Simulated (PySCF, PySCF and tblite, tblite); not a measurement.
# C₅H₇BClF: a path driven as rotation about a bond, and NMR exchange

How fast is rotation about a bond in C₅H₇BClF (`C/C=C\C=C(/F)BCl`), and when do the exchanging lines merge?

Programs: PySCF 2.14.0 with density-fitted response routines of our own, and tblite 0.8.0. All values are computed, except where a source is named. Atoms count from 0 throughout.

## Step 1: The starting structure

15 atoms, charge 0, multiplicity 1; geometry from: force field or distance geometry start.

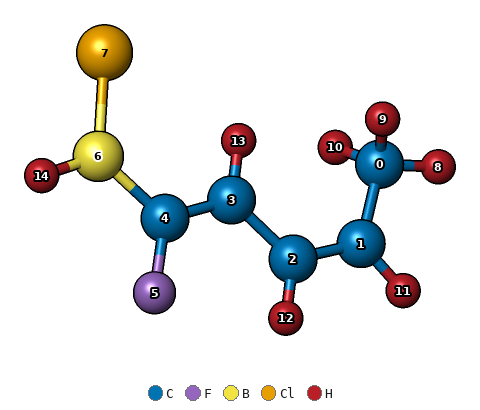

The starting geometry (carbon blue, fluorine purple, boron yellow, chlorine amber, hydrogen red), atoms numbered.

## Step 2: GFN2-xTB relaxation, start minimum

The job: settings as JSON, then the geometry in Å.

```
{"job": {"xc": "GFN2-xTB", "basis": "xTB", "kind": "relax"}, "charge": 0, "multiplicity": 1}
C     -2.151800     0.990300    -0.050600
C     -1.858700     0.012000    -1.145800
C     -0.632200    -0.526800    -1.336400
C      0.541800    -0.191400    -0.523100
C      1.734200    -0.757100    -0.749300
F      1.883900    -1.640200    -1.778100
B      3.002000    -0.417900     0.106800
Cl     2.952500     0.767600     1.533600
H     -3.227800     1.273500    -0.094300
H     -1.551200     1.908300    -0.176700
H     -1.959600     0.540000     0.942500
H     -2.666500    -0.293400    -1.790700
H     -0.539400    -1.225900    -2.146400
H      0.443400     0.503300     0.299400
H      4.025200    -0.934300    -0.148100
```

The run is started by

```sh
$ OMP_NUM_THREADS=1 python ens_run.py task.json out
```

The driver reads the study from task.json and runs its stages one after another.

The log of the run:

```text
step      E/eV     max force
  0    -673.86163    2.148
  1    -674.01002    1.745
  2    -674.11582    0.926
  3    -674.15893    0.659
  4    -674.17209    0.417
  5    -674.18153    0.214
  6    -674.18623    0.199
  7    -674.18951    0.157
  8    -674.19134    0.122
  9    -674.19225    0.067
 10    -674.19273    0.058
 11    -674.19310    0.045
 12    -674.19332    0.044
 13    -674.19345    0.028
 14    -674.19357    0.036
 15    -674.19372    0.036
 16    -674.19390    0.037
 17    -674.19403    0.031
 18    -674.19412    0.029
 19    -674.19420    0.032
 20    -674.19429    0.029
 21    -674.19436    0.025
 22    -674.19441    0.021
 23    -674.19445    0.019
 24    -674.19449    0.021
 25    -674.19453    0.018
 26    -674.19456    0.012
 27    -674.19458    0.012
 28    -674.19459    0.012
 29    -674.19461    0.010
 30    -674.19462    0.011
 31    -674.19464    0.015
 32    -674.19466    0.017
 33    -674.19469    0.016
 34    -674.19473    0.017
 35    -674.19477    0.017
 36    -674.19481    0.013
 37    -674.19483    0.010
 38    -674.19484    0.011
 39    -674.19486    0.009
 40    -674.19487    0.009
 41    -674.19488    0.007
 42    -674.19488    0.008
 43    -674.19489    0.009
 44    -674.19490    0.008
 45    -674.19490    0.005
 46    -674.19491    0.004
 47    -674.19491    0.004
 48    -674.19491    0.004
 49    -674.19491    0.003
 50    -674.12048    1.121
 51    -674.17188    0.847
 52    -674.19158    0.393
 53    -674.19451    0.185
 54    -674.19590    0.085
 55    -674.19618    0.045
 56    -674.19638    0.033
 57    -674.19647    0.029
 58    -674.19656    0.022
 59    -674.19662    0.021
 60    -674.19667    0.022
 61    -674.19672    0.022
 62    -674.19676    0.018
 63    -674.19679    0.017
 64    -674.19683    0.017
 65    -674.19688    0.022
 66    -674.19692    0.022
 67    -674.19696    0.017
 68    -674.19698    0.015
 69    -674.19701    0.015
 70    -674.19703    0.012
 71    -674.19705    0.011
 72    -674.19706    0.009
 73    -674.19708    0.011
 74    -674.19709    0.017
 75    -674.19712    0.022
 76    -674.19715    0.020
 77    -674.19719    0.015
 78    -674.19723    0.014
 79    -674.19727    0.019
 80    -674.19732    0.025
 81    -674.19738    0.024
 82    -674.19747    0.026
 83    -674.19760    0.033
 84    -674.19777    0.038
 85    -674.19793    0.030
 86    -674.19806    0.027
 87    -674.19818    0.028
 88    -674.19829    0.027
 89    -674.19839    0.025
 90    -674.19847    0.026
 91    -674.19854    0.029
 92    -674.19864    0.026
 93    -674.19877    0.029
 94    -674.19888    0.025
 95    -674.19899    0.041
 96    -674.19915    0.052
 97    -674.19941    0.051
 98    -674.19970    0.059
 99    -674.19959    0.113
100    -674.20009    0.044
101    -674.20024    0.045
102    -674.20085    0.045
103    -674.20116    0.049
104    -674.20179    0.065
105    -674.20236    0.061
106    -674.20271    0.132
107    -674.20362    0.061
108    -674.20416    0.056
109    -674.20463    0.173
110    -674.20546    0.067
111    -674.20589    0.048
112    -674.20659    0.147
113    -674.20716    0.045
114    -674.20743    0.044
115    -674.20794    0.036
116    -674.20818    0.031
117    -674.20840    0.026
118    -674.20849    0.028
119    -674.20862    0.035
120    -674.20875    0.032
121    -674.20889    0.032
122    -674.20900    0.033
123    -674.20910    0.028
124    -674.20921    0.029
125    -674.20934    0.029
126    -674.20944    0.025
127    -674.20950    0.033
128    -674.20958    0.028
129    -674.20969    0.015
130    -674.20975    0.014
131    -674.20982    0.016
132    -674.20987    0.021
133    -674.20993    0.021
134    -674.21001    0.024
135    -674.21010    0.026
136    -674.21020    0.025
137    -674.21031    0.025
138    -674.21044    0.022
139    -674.21056    0.028
140    -674.21062    0.042
141    -674.21073    0.024
142    -674.21079    0.017
143    -674.21084    0.012
144    -674.21087    0.010
145    -674.21089    0.008
146    -674.21090    0.008
147    -674.21092    0.006
148    -674.21093    0.010
149    -674.21094    0.006
150    -674.21094    0.004
151    -674.21095    0.004
152    -674.21096    0.006
153    -674.21097    0.009
154    -674.21098    0.010
155    -674.21099    0.011
156    -674.21101    0.011
157    -674.21103    0.015
158    -674.21107    0.021
159    -674.21112    0.026
160    -674.21118    0.026
161    -674.21123    0.025
162    -674.21129    0.019
163    -674.21134    0.014
164    -674.21137    0.012
165    -674.21139    0.008
166    -674.21140    0.006
167    -674.21140    0.004
168    -674.21140    0.003
```

Relaxing gained 0.350 eV and moved the atoms by 0.46 Å on average (rms).

## Step 3: Relaxed scan, rotation

The job: settings as JSON, then the geometry in Å.

```
{"job": {"xc": "GFN2-xTB", "basis": "xTB", "coordinate": [["t", [1, 2, 3, 4], 0.25], ["t", [1, 2, 3, 13], 0.25], ["t", [12, 2, 3, 4], 0.25], ["t", [12, 2, 3, 13], 0.25]], "kind": "drive"}, "charge": 0, "multiplicity": 1}
C     -2.237046     1.044817    -0.091435
C     -1.807450     0.092653    -1.149119
C     -0.590938    -0.443593    -1.322109
C      0.557842    -0.200057    -0.502599
C      1.778536    -0.753431    -0.698352
F      1.910070    -1.603006    -1.762439
B      3.042426    -0.534297     0.149635
Cl     2.966879     0.506758     1.488865
H     -3.066795     0.615688     0.471078
H     -2.603255     1.962269    -0.553411
H     -1.438728     1.295594     0.599341
H     -2.588348    -0.182173    -1.847242
H     -0.435996    -1.125860    -2.147561
H      0.468478     0.468909     0.339605
H      4.053998    -1.067290    -0.103683
```

The log of the run:

```text
point  coordinate     E/eV
  0    -75.200     -674.19397
  1    -60.400     -674.14624
  2    -45.500     -674.07828
  3    -30.400     -674.00847
  4    -15.200     -673.95753
  5      0.200     -673.94173
  6     15.500     -673.96561
  7     30.600     -674.01585
  8     45.300     -674.05756
  9     59.800     -674.05096
 10     74.500     -673.99422
 11     90.000     -673.95225
```

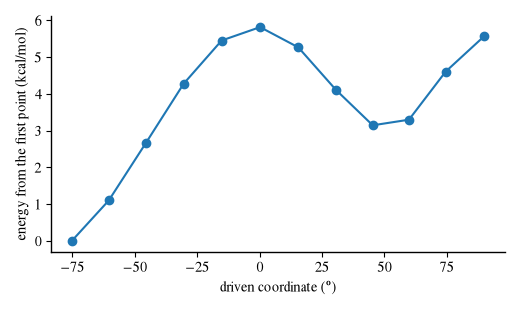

Energy along the scan.

## Step 4: Nudged elastic band, leg 1

Changed since step 3:

```diff
@@ -1,2 +1,2 @@
-{"job": {"xc": "GFN2-xTB", "basis": "xTB", "coordinate": [["t", [1, 2, 3, 4], 0.25], ["t", [1, 2, 3, 13], 0.25], ["t", [12, 2, 3, 4], 0.25], ["t", [12, 2, 3, 13], 0.25]], "kind": "drive"}, "charge": 0, "multiplicity": 1}
+{"job": {"xc": "GFN2-xTB", "basis": "xTB", "kind": "neb"}, "charge": 0, "multiplicity": 1}
 C     -2.237046     1.044817    -0.091435
```

The log of the run:

```text
image   E - E0 / eV
  0       0.0000
  1       0.0444
  2       0.1313
  3       0.2454
  4       0.2689
  5       0.1983
  6       0.1479
```

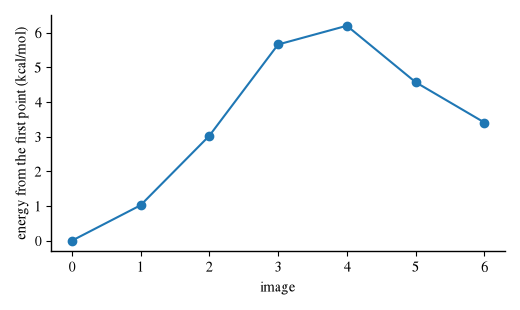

Energy along the band.

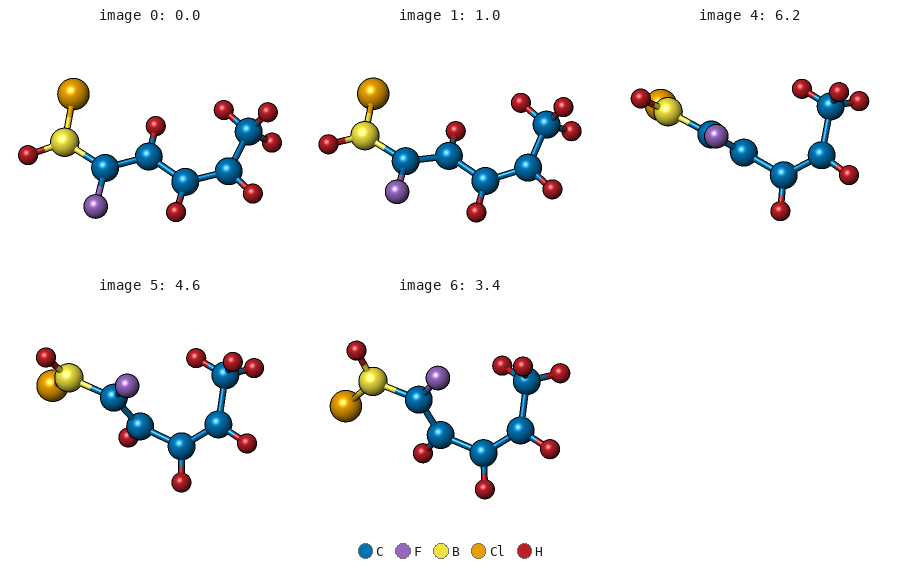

Images along the band, with energies in kcal/mol.

## Step 5: Saddle search, leg 1

The job: settings as JSON, then the geometry in Å.

```
{"job": {"xc": "GFN2-xTB", "basis": "xTB", "kind": "saddle"}, "charge": 0, "multiplicity": 1}
C     -1.773261     1.273334    -0.018979
C     -1.800213    -0.092958    -0.617061
C     -0.858658    -1.010943    -0.461937
C      0.380043    -0.833585     0.304347
C      1.524590    -0.325082    -0.179438
F      1.520205     0.093263    -1.480527
B      2.862823    -0.161239     0.577526
Cl     2.927373    -0.559119     2.221088
H     -2.645645     1.407976     0.621443
H     -1.819641     2.032196    -0.799650
H     -0.875361     1.427586     0.572570
H     -2.674876    -0.325360    -1.209293
H     -0.975391    -1.993857    -0.905569
H      0.385268    -1.177077     1.331231
H      3.822745     0.244865     0.044251
```

The log of the run:

```text
step      E/eV     max force
  0    -673.94251   0.0482
  1    -673.94196   0.0656
  2    -673.94221   0.0217
  3    -673.94221   0.0103
  4    -673.94221   0.0058
  5    -673.94221   0.0010
lowest wavenumbers (cm-1): -77.2 64.3 104.0 114.2 125.8 189.9
```

Point group C1; 1 imaginary mode, 77i cm⁻¹, carried by F5, C0, C2. Steps downhill from it reached both ends.

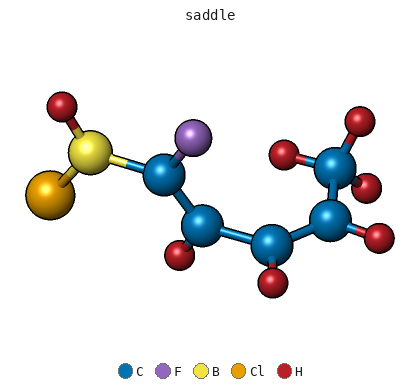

The saddle point.

## Step 6: Shieldings, start: PBE0/pcSseg-1

The job: settings as JSON, then the geometry in Å.

```
{"job": {"kind": "nmr", "xc": "PBE0", "basis": "pcSseg-1", "pop": false}, "charge": 0, "multiplicity": 1}
C     -2.237046     1.044817    -0.091435
C     -1.807450     0.092653    -1.149119
C     -0.590938    -0.443593    -1.322109
C      0.557842    -0.200057    -0.502599
C      1.778536    -0.753431    -0.698352
F      1.910070    -1.603006    -1.762439
B      3.042426    -0.534297     0.149635
Cl     2.966879     0.506758     1.488865
H     -3.066795     0.615688     0.471078
H     -2.603255     1.962269    -0.553411
H     -1.438728     1.295594     0.599341
H     -2.588348    -0.182173    -1.847242
H     -0.435996    -1.125860    -2.147561
H      0.468478     0.468909     0.339605
H      4.053998    -1.067290    -0.103683
```

The log of the run:

```text
coarse grid: 13568 points
cycle   1  E = -778.9668080761  dE =  9.918e-01  |g| = 4.777e-01  |ddm| = 3.520e+00
cycle   2  E = -778.9422461907  dE =  2.456e-02  |g| = 6.267e-01  |ddm| = 8.917e-01
cycle   3  E = -779.0113287119  dE = -6.908e-02  |g| = 9.603e-02  |ddm| = 5.248e-01
cycle   4  E = -779.0132135375  dE = -1.885e-03  |g| = 4.785e-02  |ddm| = 1.340e-01
cycle   5  E = -779.0137776934  dE = -5.642e-04  |g| = 1.531e-02  |ddm| = 5.340e-02
cycle   6  E = -779.0138272308  dE = -4.954e-05  |g| = 3.783e-03  |ddm| = 1.725e-02
cycle   7  E = -779.0138308798  dE = -3.649e-06  |g| = 7.694e-04  |ddm| = 4.187e-03
final grid: 128208 points
cycle   8  E = -779.0654340677  dE = -4.587e-05  |g| = 8.063e-03  |ddm| = 4.213e-02
cycle   9  E = -779.0654275951  dE =  6.473e-06  |g| = 9.910e-03  |ddm| = 1.560e-02
cycle  10  E = -779.0654492760  dE = -2.168e-05  |g| = 1.883e-03  |ddm| = 9.329e-03
cycle  11  E = -779.0654499413  dE = -6.653e-07  |g| = 4.428e-04  |ddm| = 2.224e-03
cycle  12  E = -779.0654499832  dE = -4.194e-08  |g| = 1.679e-04  |ddm| = 4.743e-04
cycle  13  E = -779.0654499894  dE = -6.209e-09  |g| = 4.505e-05  |ddm| = 1.696e-04
cycle  14  E = -779.0654499899  dE = -5.123e-10  |g| = 1.376e-05  |ddm| = 5.496e-05
converged SCF energy = -779.0654499899

GIAO shielding tensors (ppm)
atom      isotropic    diamagn.    paramagn.     s11        s22        s33       span
  0 C      168.766     249.160     -80.394    148.497    176.279    181.522     33.025
  1 C       37.662     255.790    -218.129    -71.501     25.051    159.435    230.936
  2 C       58.871     252.782    -193.911    -49.498     56.162    169.948    219.445
  3 C       53.056     260.230    -207.174    -59.085     51.421    166.832    225.916
  4 C        7.239     249.024    -241.784    -74.994     27.010     69.703    144.697
  5 F      297.400     475.648    -178.248    181.636    285.809    424.755    243.118
  6 B       44.882     192.283    -147.401      3.966     19.965    110.713    106.747
  7 Cl     728.345    1149.097    -420.753    423.857    662.201   1098.976    675.118
  8 H       29.770      28.589       1.181     26.082     27.183     36.047      9.965
  9 H       29.769      27.924       1.845     26.097     27.155     36.055      9.958
 10 H       29.260      32.260      -3.000     24.279     29.919     33.584      9.305
 11 H       25.266      29.827      -4.560     22.811     24.519     28.469      5.657
 12 H       24.673      31.305      -6.632     21.389     23.204     29.426      8.037
 13 H       24.224      35.278     -11.053     20.478     20.749     31.446     10.967
 14 H       25.206      27.178      -1.972     23.846     23.953     27.820      3.974
```

It took 49 s on 1 thread of Intel Xeon at 2.50GHz, shared host; peak memory 0.82 GiB.

In short: HOMO -6.87 eV, LUMO -2.46 eV; dipole 2.83 D.

## Step 7: Shieldings, saddle of leg 1: PBE0/pcSseg-1

The job: settings as JSON, then the geometry in Å.

```
{"job": {"kind": "nmr", "xc": "PBE0", "basis": "pcSseg-1", "pop": false}, "charge": 0, "multiplicity": 1}
C     -1.792289     1.265853     0.005805
C     -1.810120    -0.093231    -0.608502
C     -0.852974    -0.997793    -0.473744
C      0.378106    -0.813632     0.303630
C      1.539287    -0.355498    -0.189510
F      1.557182    -0.013145    -1.513123
B      2.869195    -0.161182     0.574238
Cl     2.939975    -0.557230     2.217880
H     -2.685801     1.415941     0.611162
H     -1.792680     2.025099    -0.775847
H     -0.911697     1.405328     0.628071
H     -2.680581    -0.324315    -1.207260
H     -0.935839    -1.961689    -0.961869
H      0.355202    -1.092767     1.349339
H      3.823036     0.258260     0.039728
```

The log of the run:

```text
coarse grid: 13568 points
cycle   1  E = -778.9490403943  dE =  9.945e-01  |g| = 4.961e-01  |ddm| = 3.472e+00
cycle   2  E = -778.9236814854  dE =  2.536e-02  |g| = 6.506e-01  |ddm| = 9.163e-01
cycle   3  E = -778.9990265786  dE = -7.535e-02  |g| = 7.926e-02  |ddm| = 5.333e-01
cycle   4  E = -779.0001858936  dE = -1.159e-03  |g| = 2.880e-02  |ddm| = 7.859e-02
cycle   5  E = -779.0003690691  dE = -1.832e-04  |g| = 7.568e-03  |ddm| = 2.517e-02
cycle   6  E = -779.0003768890  dE = -7.820e-06  |g| = 4.586e-03  |ddm| = 9.877e-03
cycle   7  E = -779.0003820324  dE = -5.143e-06  |g| = 8.096e-04  |ddm| = 4.572e-03
final grid: 128208 points
cycle   8  E = -779.0518477884  dE = -4.145e-05  |g| = 8.126e-03  |ddm| = 3.012e-02
cycle   9  E = -779.0518398933  dE =  7.895e-06  |g| = 1.033e-02  |ddm| = 1.513e-02
cycle  10  E = -779.0518628288  dE = -2.294e-05  |g| = 1.984e-03  |ddm| = 9.227e-03
cycle  11  E = -779.0518635869  dE = -7.581e-07  |g| = 5.058e-04  |ddm| = 2.052e-03
cycle  12  E = -779.0518636443  dE = -5.735e-08  |g| = 1.645e-04  |ddm| = 4.945e-04
cycle  13  E = -779.0518636498  dE = -5.521e-09  |g| = 3.988e-05  |ddm| = 1.407e-04
cycle  14  E = -779.0518636502  dE = -3.599e-10  |g| = 7.159e-06  |ddm| = 4.463e-05
converged SCF energy = -779.0518636502

GIAO shielding tensors (ppm)
atom      isotropic    diamagn.    paramagn.     s11        s22        s33       span
  0 C      167.963     249.024     -81.061    153.813    167.493    182.583     28.771
  1 C       49.243     255.314    -206.071    -61.398     46.206    162.920    224.318
  2 C       58.093     255.236    -197.143    -48.138     82.105    140.312    188.450
  3 C       43.648     260.886    -217.238    -66.200     48.507    148.637    214.837
  4 C        6.890     247.521    -240.631    -89.432     36.675     73.428    162.861
  5 F      283.397     476.267    -192.870    161.200    275.346    413.645    252.445
  6 B       43.171     192.617    -149.446      1.612     17.042    110.859    109.247
  7 Cl     710.499    1148.127    -437.628    394.039    639.187   1098.271    704.232
  8 H       30.029      28.452       1.577     26.473     27.209     36.406      9.933
  9 H       29.906      29.327       0.578     26.505     27.236     35.977      9.472
 10 H       29.721      32.217      -2.496     25.182     30.393     33.588      8.406
 11 H       25.725      30.295      -4.570     24.138     25.344     27.693      3.554
 12 H       25.456      30.398      -4.942     23.462     25.728     27.178      3.716
 13 H       24.447      33.062      -8.615     21.162     22.802     29.378      8.216
 14 H       25.202      27.619      -2.417     23.782     24.156     27.668      3.886
```

Wall time 56 s (1 thread of Intel Xeon at 2.50GHz, shared host); peak memory 0.84 GiB.

This run: HOMO -7.54 eV, LUMO -2.26 eV; dipole 1.63 D.

## Step 8: Shieldings, end: PBE0/pcSseg-1

The job: settings as JSON, then the geometry in Å.

```
{"job": {"kind": "nmr", "xc": "PBE0", "basis": "pcSseg-1", "pop": false}, "charge": 0, "multiplicity": 1}
C     -1.596642     1.304339    -0.728047
C     -1.796854    -0.143769    -0.997986
C     -0.940076    -1.131158    -0.723036
C      0.390507    -1.009192    -0.174632
C      1.350323    -0.115313    -0.497451
F      1.081270     0.783136    -1.492362
B      2.761376    -0.020805     0.115034
Cl     3.208963    -1.099922     1.344773
H     -2.532785     1.760771    -0.411788
H     -1.269350     1.807830    -1.638244
H     -0.839895     1.468791     0.035075
H     -2.757180    -0.406701    -1.422537
H     -1.261631    -2.154807    -0.875474
H      0.676565    -1.764511     0.546199
H      3.529305     0.786582    -0.246415
```

The log of the run:

```text
coarse grid: 13568 points
cycle   1  E = -778.9591231946  dE =  9.993e-01  |g| = 4.850e-01  |ddm| = 3.498e+00
cycle   2  E = -778.9305229155  dE =  2.860e-02  |g| = 6.453e-01  |ddm| = 8.843e-01
cycle   3  E = -779.0062845450  dE = -7.576e-02  |g| = 8.675e-02  |ddm| = 5.395e-01
cycle   4  E = -779.0078424978  dE = -1.558e-03  |g| = 3.468e-02  |ddm| = 1.060e-01
cycle   5  E = -779.0081258774  dE = -2.834e-04  |g| = 1.049e-02  |ddm| = 3.508e-02
cycle   6  E = -779.0081462972  dE = -2.042e-05  |g| = 3.916e-03  |ddm| = 1.173e-02
cycle   7  E = -779.0081498296  dE = -3.532e-06  |g| = 8.132e-04  |ddm| = 3.932e-03
final grid: 128208 points
cycle   8  E = -779.0586833568  dE = -4.017e-05  |g| = 8.331e-03  |ddm| = 3.154e-02
cycle   9  E = -779.0586749132  dE =  8.444e-06  |g| = 1.056e-02  |ddm| = 1.551e-02
cycle  10  E = -779.0586996080  dE = -2.469e-05  |g| = 1.878e-03  |ddm| = 9.222e-03
cycle  11  E = -779.0587002702  dE = -6.622e-07  |g| = 4.767e-04  |ddm| = 1.971e-03
cycle  12  E = -779.0587003207  dE = -5.052e-08  |g| = 1.461e-04  |ddm| = 4.992e-04
cycle  13  E = -779.0587003251  dE = -4.359e-09  |g| = 4.305e-05  |ddm| = 1.332e-04
cycle  14  E = -779.0587003255  dE = -4.288e-10  |g| = 8.006e-06  |ddm| = 4.581e-05
converged SCF energy = -779.0587003255

GIAO shielding tensors (ppm)
atom      isotropic    diamagn.    paramagn.     s11        s22        s33       span
  0 C      165.341     249.710     -84.369    148.133    168.146    179.745     31.612
  1 C       37.712     255.559    -217.847    -74.555     25.740    161.950    236.505
  2 C       58.233     254.020    -195.787    -50.166     73.410    151.454    201.620
  3 C       49.161     260.457    -211.297    -61.828     53.236    156.073    217.901
  4 C        8.466     247.820    -239.355    -78.483     34.199     69.681    148.164
  5 F      284.868     477.354    -192.487    174.640    260.205    419.758    245.118
  6 B       44.371     192.779    -148.408      4.527     18.011    110.575    106.048
  7 Cl     719.692    1148.214    -428.522    410.672    654.919   1093.484    682.812
  8 H       29.860      28.726       1.133     25.692     27.636     36.252     10.560
  9 H       29.564      29.532       0.032     25.471     28.167     35.053      9.582
 10 H       29.918      32.750      -2.832     26.054     30.815     32.885      6.831
 11 H       25.233      29.533      -4.300     23.018     24.974     27.706      4.687
 12 H       25.453      30.012      -4.560     22.734     25.670     27.955      5.221
 13 H       24.640      32.852      -8.212     21.382     22.796     29.742      8.360
 14 H       25.214      28.021      -2.806     23.709     24.101     27.832      4.124
```

It took 55 s on 1 thread of Intel Xeon at 2.50GHz, shared host; peak memory 0.83 GiB.

In short: HOMO -7.03 eV, LUMO -2.38 eV; dipole 1.78 D.

(Continued in part 2 of 2.)
